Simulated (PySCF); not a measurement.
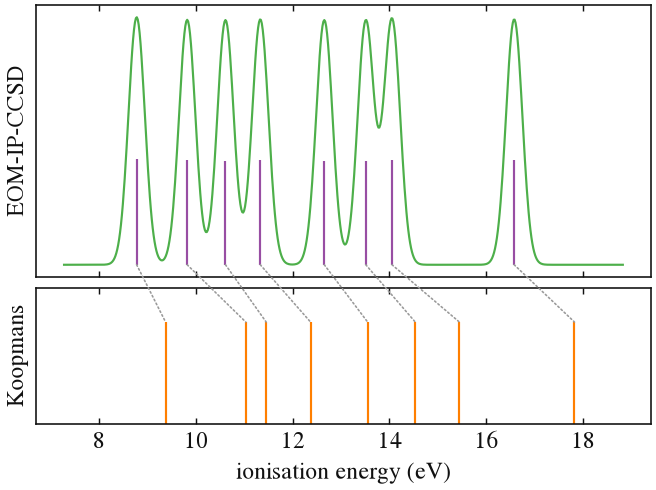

Valence photoelectron lines of SiPN₂H₇, SMILES N[SiH](N)P: vertical EOM-IP-CCSD/aug-cc-pVDZ (frozen core, PySCF 2.14.0, at a PBE0-D3(BJ)/def2-SVP geometry (no frequency check); 8 lines, one for each of the 8 highest orbitals, so a line of a deeper orbital can be missing among them) above, Hartree-Fock orbital energies with the sign turned below, non-relativistic; dotted lines join each line to its leading orbital. Stick heights are one-hole weights (summed over degenerate lines), not cross-sections; Gaussian width 0.40 eV.

Question: Do correlation and relaxation change the order of the lines?

Answer: Not among these holes, which come in the order of the orbitals, HOMO, HOMO−1, HOMO−2, HOMO−3, HOMO−4, HOMO−5, HOMO−6, HOMO−7.

Question: What is the first vertical ionisation energy, and how far is Koopmans' value off?

Answer: 8.78 eV from the HOMO; Koopmans gives 9.37 eV, 0.60 eV too high.

Known limits of this run: small basis, so the lines can lie some tenths of an eV too low.

Timing: the PySCF run behind this (11 atoms in its input) needed 4.9 min of wall time on one thread (processor not recorded).
